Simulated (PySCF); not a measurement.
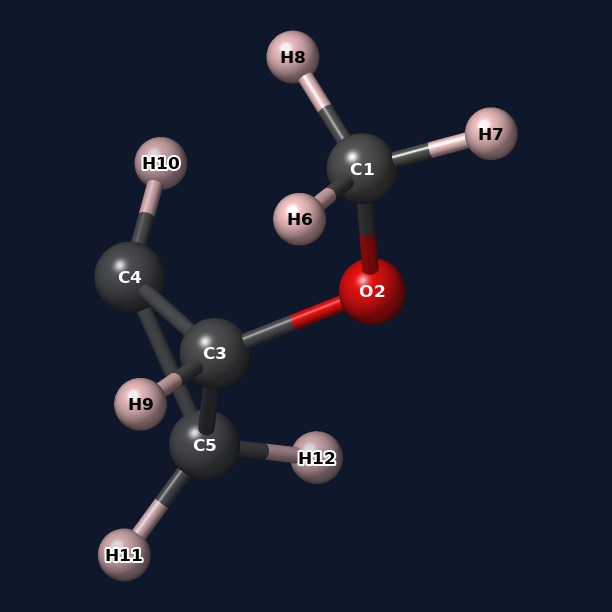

Charge 0, doublet. Computed geometry: GFN2-xTB optimisation. No frequency run is at hand to confirm it as a minimum. Level of theory: UKS B3LYP, pcH-1 on C H O, non-relativistic (PySCF 2.14.0). Fermi-contact and spin-dipolar terms alone, no spin-orbit part.

**Which nucleus has the largest dipolar (anisotropic) hyperfine coupling?**

13C at C4: principal values −73.1, −70.3, 143.4 MHz.

List the isotropic and dipolar parts for the nuclei with the largest dipolar parts, one of each equivalent set.

| atom | isotope | a_iso (MHz) | dipolar part (MHz) |
| --- | --- | --- | --- |
| C4 | 13C | 276.8 | −73.1, −70.3, 143.4 |
| H10 | 1H | −15.6 | −32.6, −4.3, 36.9 |
| O2 | 17O | 1.8 | −16.7, 7.9, 8.8 |
| H11 | 1H | 100.3 | −6.9, −4.1, 11.1 |
| H9 | 1H | 42.9 | −6.5, −3.1, 9.6 |
| C5 | 13C | −21.8 | −7.1, −1.8, 8.9 |
| H12 | 1H | 57.9 | −6.2, −2.0, 8.2 |
| C3 | 13C | −12.8 | −5.3, −0.1, 5.5 |

Timing: the PySCF run behind this (12 atoms in its input) took 17 s on one thread (processor not recorded).
